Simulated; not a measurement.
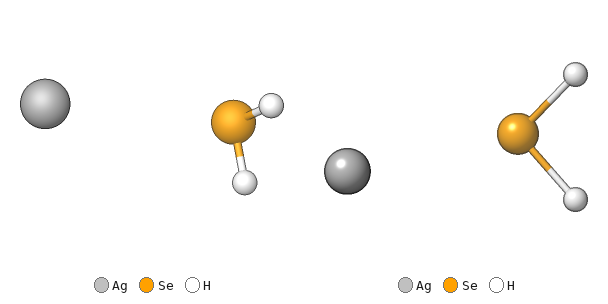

Source: calculation with the program.

Two views of one molecule.

Charge +1, singlet. Geometry: a pair of rigid molecules at a changed separation.

Describe the molecule.

It has 4 atoms: 1 silver, 2 hydrogen and 1 selenium (AgH2Se(+)). As SMILES it reads `[Ag+].[SeH2]`. Judged by distances it falls into 2 fragments: Ag, H2Se. Coordination: 1 Se bent.

Timing: the PBE-D4/def2-TZVPPD run behind this (4 atoms in its input) needed 4.4 s of wall time on 2 threads of Arm Neoverse V1. The host was shared, so the time is rough. The program was a development build.
